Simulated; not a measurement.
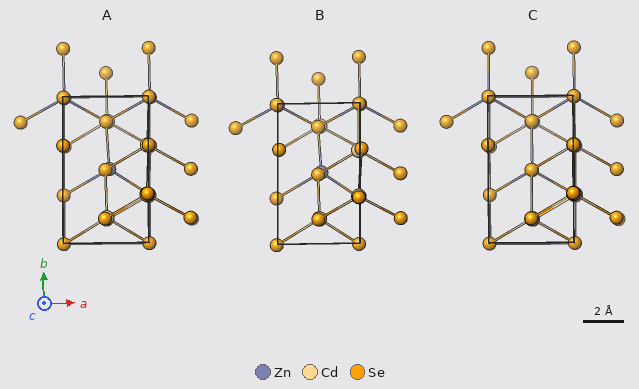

3 geometries from one relaxation of a crystal of ZnCd2Se3 (a generated structure, set up in P1) (coarse preliminary run), in shuffled order. A ball-and-stick model of the cell of the calculation, seen along the c axis.

Theory: DFT PBE, scalar-relativistic, plane waves, PAW. Settings: plane-wave cutoff 420 eV; k-point mesh 4 × 2 × 2; occupations gaussian; smearing width 0.1 eV; no spin polarisation; cell and atoms relaxed; force threshold 0.025 eV/Å; at most 60 steps.

**Put them in the order of the run, from the start to the converged end.**

B, A, C. They are steps 0, 1, 5, at +0.945 eV per cell of the calculation, +0.104 eV per cell of the calculation relative to the last. The energy falls by 0.945 eV per cell of the calculation in 4 accepted moves (5 points after the start). Largest force component: 1.2 eV/Å at the start, 0.017 eV/Å at the end. The pressure goes from 6.64 to 0.01 GPa. At 1 point the geometry stayed and the basis and grid were re-selected for the new cell (energy shift of 6.8 meV per cell of the calculation at most each time). The atom that moves furthest relative to the cell is a Zn atom (0.14 Å roughly along [−3 −1 0]). Largest moves by element: Zn 0.14 Å, Cd 0.12 Å, Se 0.10 Å. Cell: a 4.135 → 4.282 Å (+3.6 %), b 7.051 → 7.380 Å (+4.7 %), c 10.309 → 10.492 Å (+1.8 %), α 91.0° → 90.2°, β 88.9° → 89.9°, γ 89.2° → 90.1°. Volume +10.4 %. Some distances before and after: Cd–Se 2.391 → 2.649 Å, Se–Zn 2.357 → 2.573 Å, Se–Zn 2.382 → 2.573 Å, Cd–Se 2.485 → 2.651 Å. Bond angles that change, for instance: Se–Zn–Se 119.2° → 112.4°, Se–Zn–Se 101.2° → 106.1°, Zn–Se–Zn 107.3° → 112.3°. Within 0.06 Å the space group is P1 at the start and P3m1 at the end; at a tighter tolerance it can be lower. The run took 61 s on 4 threads of Arm Neoverse V2, on a shared host, peak memory 1.2 GiB.
